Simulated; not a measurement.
# Al₂ClH₅O₃: what the fields show

```
atom    x (Å)    y (Å)    z (Å)
  Al  -0.2658  -0.0444   0.6106
  Cl  -0.0365  -1.9377   1.5227
   O   1.2897   0.8379   0.1957
   H   1.6051   0.9425  -0.7068
   O  -1.3471   0.1251  -0.6914
   H  -1.9881  -0.5349  -0.9561
   O  -0.3421   1.2495   1.9153
  Al   1.2343   2.1856   1.5045
   H   2.2886   1.9833   2.6723
   H   0.9785   3.5826   0.7971
   H  -0.7327   1.1305   2.7856
```

Level of theory: RKS PBE0-D4/def2-SVP.

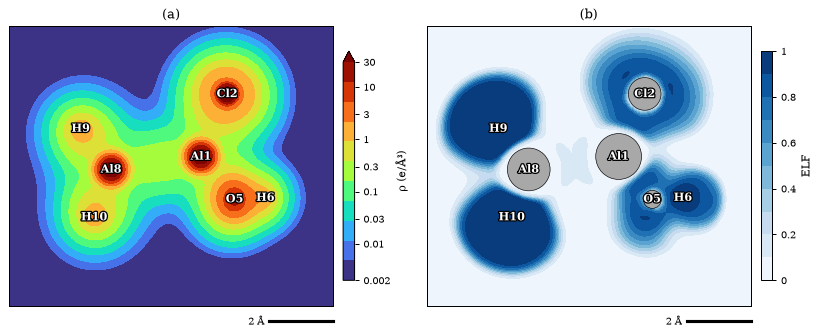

Figure 1. (a) total electron density; (b) electron localisation function on the plane of atoms H9, Al8 and H10. Grey discs cover the atomic cores in the ELF map.

Q: Read the bonding off the picture.

A:
- The section cuts through Al, Cl, O and H sites.
- Al–O (1.70 Å): ρ is about 0.85 e/Å³ halfway; the ELF peaks at about 0.85 in the valence shell of O, 0.6 Å from its nucleus, and is about 0.45 at the midpoint.
- Al–Cl (2.11 Å): ρ is about 0.69 e/Å³ halfway; the ELF peaks at about 0.90 in the valence shell of Cl, 0.9 Å from its nucleus, and is about 0.80 at the midpoint.
- O–H (0.96 Å): the density is about 3.6 e/Å³ at the midpoint; the ELF climbs to about 1 towards the hydrogen, as it does in any bond to H: a covalent bond by its length.
- Al–H (1.59 Å): ρ is about 0.54 e/Å³ halfway; the ELF climbs to about 1 towards the hydrogen.
- The ELF also peaks beside O5 and Cl2, away from the bonds: lone-pair regions.

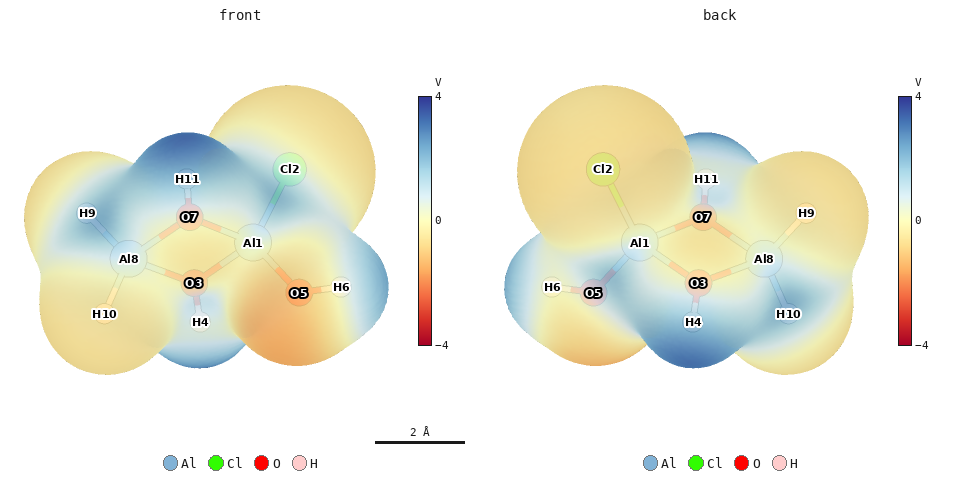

Figure 2. The electrostatic potential painted on the density surface at 0.002 e/bohr³, seen from the front and from behind; red is negative and blue positive.

Q: Describe the electrostatic potential map.

A: The most negative region (about −1.5 V, or −35 kcal/mol for a unit charge) lies over O5, the most positive (about +3.2 V, or +74 kcal/mol for a unit charge) over H4 and H11. O5 is a likely acceptor of a hydrogen bond.

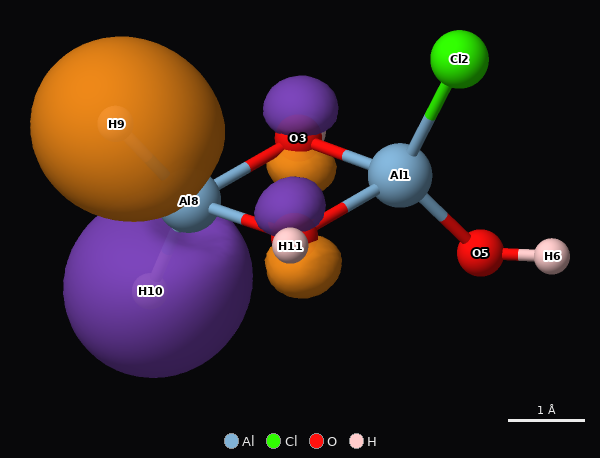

Figure 3. The HOMO at ±0.1 Å⁻³ᐟ² (orange and purple are the two phases), seen from one side.

Q: What is the character of this orbital?

A: Its weight (Hirshfeld) is mainly on Al8 (about 30 %), H10 (about 30 %) and H9 (about 30 %). Its energy is −8.02 eV.

Run time: the PBE0-D4/def2-SVP relaxation behind this (11 atoms in its input) needed 65 s of wall time on 4 threads of Arm Neoverse V1, with a peak memory of 0.31 GiB. Launch command: `dft run input.yaml --threads 4 --pin off --max-ram 5120MiB --backend cpu --events-out ev --progress --plain --runs-dir out`. The host was shared with other jobs. The program was a development build.
